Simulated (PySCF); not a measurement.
# What a change does: NMR shielding calculation on C₃H₅F₃O

System: C₃H₅F₃O, SMILES COCC(F)(F)F.
Method of run A: GIAO PBE0/STO-3G NMR shielding, non-relativistic, gas phase (PySCF 2.14.0).

The geometry comes from this level: PBE0-D3(BJ)/def2-SVP. Text and figures count atoms from 1; the logs count them from 0 in places.

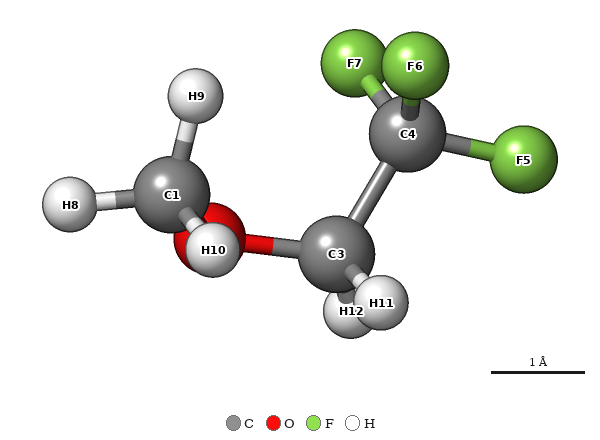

Fig. 1: The structure (ball-and-stick view, seen at a tilt; atoms are numbered from 1 in the order of the input). Bond lengths as drawn: C–C 1.52 Å, C–F 1.33 to 1.34 Å, C–H 1.10 to 1.11 Å and C–O 1.38 to 1.40 Å.

**Input, run A**
```
{"job": {"kind": "nmr", "xc": "PBE0", "basis": "STO-3G", "pop": true}, "charge": 0, "multiplicity": 1}
C      1.661789    -0.329895    -0.051694
O      0.659552     0.020483    -0.969076
C     -0.436737     0.679710    -0.445724
C     -1.407450    -0.221485     0.299727
F     -2.535092     0.448442     0.556474
F     -0.913388    -0.634972     1.475258
F     -1.717347    -1.304578    -0.406406
H      2.531292    -0.660097    -0.635599
H      1.355717    -1.149705     0.620091
H      1.961205     0.535092     0.570436
H     -0.156954     1.498816     0.246380
H     -0.997147     1.117171    -1.285280
```

The first line tells a small driver script what to run in PySCF; the rest is the geometry in Å.

Hardware: 1 CPU thread, shared host.

**Output (run A)**
```
coarse grid: 10704 points
cycle   1  E = -484.6567148925  dE =  1.261e+00  |g| = 8.216e-01  |ddm| = 4.347e+00
cycle   2  E = -484.6506378027  dE =  6.077e-03  |g| = 9.022e-01  |ddm| = 2.164e+00
cycle   3  E = -484.8714727929  dE = -2.208e-01  |g| = 4.004e-02  |ddm| = 1.139e+00
cycle   4  E = -484.8718545321  dE = -3.817e-04  |g| = 2.017e-02  |ddm| = 7.735e-02
cycle   5  E = -484.8719759964  dE = -1.215e-04  |g| = 1.466e-03  |ddm| = 2.813e-02
cycle   6  E = -484.8719766720  dE = -6.756e-07  |g| = 5.833e-04  |ddm| = 2.980e-03
final grid: 106504 points
cycle   7  E = -484.8159177868  dE = -6.341e-06  |g| = 5.090e-03  |ddm| = 1.484e-02
cycle   8  E = -484.8159181829  dE = -3.961e-07  |g| = 4.958e-03  |ddm| = 1.206e-02
cycle   9  E = -484.8159251086  dE = -6.926e-06  |g| = 1.577e-04  |ddm| = 6.082e-03
cycle  10  E = -484.8159251167  dE = -8.059e-09  |g| = 2.213e-05  |ddm| = 2.531e-04
cycle  11  E = -484.8159251169  dE = -1.831e-10  |g| = 5.741e-06  |ddm| = 4.455e-05
converged SCF energy = -484.8159251169

GIAO shielding tensors (ppm)
atom      isotropic    diamagn.    paramagn.     s11        s22        s33       span
  0 C      184.763     246.274     -61.511    158.130    165.827    230.332     72.201
  1 O      379.672     371.643       8.028    349.736    368.118    421.162     71.426
  2 C      183.614     247.588     -63.974    162.043    169.646    219.153     57.110
  3 C      139.502     254.920    -115.418    116.247    148.930    153.328     37.081
  4 F      398.125     453.143     -55.019    359.769    406.073    428.532     68.763
  5 F      399.371     455.923     -56.553    357.776    407.924    432.411     74.635
  6 F      402.541     453.911     -51.371    354.678    411.207    441.737     87.059
  7 H       30.347      28.772       1.575     25.999     26.954     38.086     12.087
  8 H       30.766      30.846      -0.080     25.985     30.515     35.798      9.814
  9 H       31.212      30.595       0.616     27.499     28.735     37.401      9.903
 10 H       31.110      31.568      -0.458     26.678     29.599     37.052     10.374
 11 H       30.254      30.073       0.180     25.000     28.767     36.993     11.994
```

For run B the input was changed thus:
```diff
-"basis": "STO-3G"
+"basis": "6-31G"
```

What does this change do to the results?

The total energy of run B is 4147.4 kcal/mol lower, which measures the change of settings and not a stability. The HOMO goes from −4.19 to −7.96 eV. The LUMO goes from 7.79 to 2.13 eV. The dipole moment goes from 1.19 to 2.22 D. Of all shieldings, the largest change is that of F6, by −132.6 ppm. The SCF takes 12 iterations against 11. The basis functions go from 40 to 73.

**Output (run B)**
```
coarse grid: 10704 points
cycle   1  E = -491.2500441404  dE =  1.233e+00  |g| = 9.648e-01  |ddm| = 3.195e+00
cycle   2  E = -491.0377560930  dE =  2.123e-01  |g| = 1.495e+00  |ddm| = 2.070e+00
cycle   3  E = -491.4399860854  dE = -4.022e-01  |g| = 5.556e-02  |ddm| = 1.241e+00
cycle   4  E = -491.4402521210  dE = -2.660e-04  |g| = 4.372e-02  |ddm| = 7.273e-02
cycle   5  E = -491.4406024347  dE = -3.503e-04  |g| = 5.492e-03  |ddm| = 3.688e-02
cycle   6  E = -491.4406090106  dE = -6.576e-06  |g| = 1.032e-03  |ddm| = 6.390e-03
final grid: 106504 points
cycle   7  E = -491.4252750875  dE = -1.350e-05  |g| = 9.527e-03  |ddm| = 1.767e-02
cycle   8  E = -491.4252585369  dE =  1.655e-05  |g| = 1.357e-02  |ddm| = 1.676e-02
cycle   9  E = -491.4252929970  dE = -3.446e-05  |g| = 7.927e-04  |ddm| = 1.019e-02
cycle  10  E = -491.4252931484  dE = -1.514e-07  |g| = 1.238e-04  |ddm| = 9.259e-04
cycle  11  E = -491.4252931505  dE = -2.183e-09  |g| = 6.703e-05  |ddm| = 1.521e-04
cycle  12  E = -491.4252931512  dE = -6.935e-10  |g| = 1.068e-05  |ddm| = 5.053e-05
converged SCF energy = -491.4252931512

GIAO shielding tensors (ppm)
atom      isotropic    diamagn.    paramagn.     s11        s22        s33       span
  0 C      142.996     244.363    -101.367    110.402    123.421    195.166     84.764
  1 O      328.557     391.824     -63.267    312.490    319.719    353.461     40.971
  2 C      131.496     243.726    -112.230    106.962    120.790    166.736     59.774
  3 C       70.261     242.699    -172.439     66.230     69.117     75.435      9.205
  4 F      274.382     472.163    -197.781    194.462    278.091    350.595    156.133
  5 F      266.736     476.350    -209.614    188.745    269.573    341.890    153.145
  6 F      277.130     474.009    -196.879    195.360    290.209    345.822    150.462
  7 H       28.650      28.597       0.053     24.441     26.277     35.232     10.791
  8 H       28.695      28.108       0.587     23.970     28.193     33.921      9.951
  9 H       29.650      28.346       1.304     26.469     27.222     35.258      8.788
 10 H       29.493      28.190       1.302     25.646     29.889     32.943      7.298
 11 H       28.598      28.277       0.321     23.992     28.608     33.193      9.201
```

**The two runs side by side**

```csv
quantity,run A,run B
outcome,converged,converged
total energy (hartree),−484.815925,−491.425293
HOMO (eV),−4.19,−7.96
LUMO (eV),7.79,2.13
dipole moment (D),1.19,2.22
shielding of C1 (ppm),184.8,143.0
shielding of O2 (ppm),379.7,328.6
shielding of C3 (ppm),183.6,131.5
shielding of C4 (ppm),139.5,70.3
shielding of F5 (ppm),398.1,274.4
shielding of F6 (ppm),399.4,266.7
shielding of F7 (ppm),402.5,277.1
SCF iterations,11,12
basis functions,40,73
wall time (shared host),4.9 s,9.4 s
```
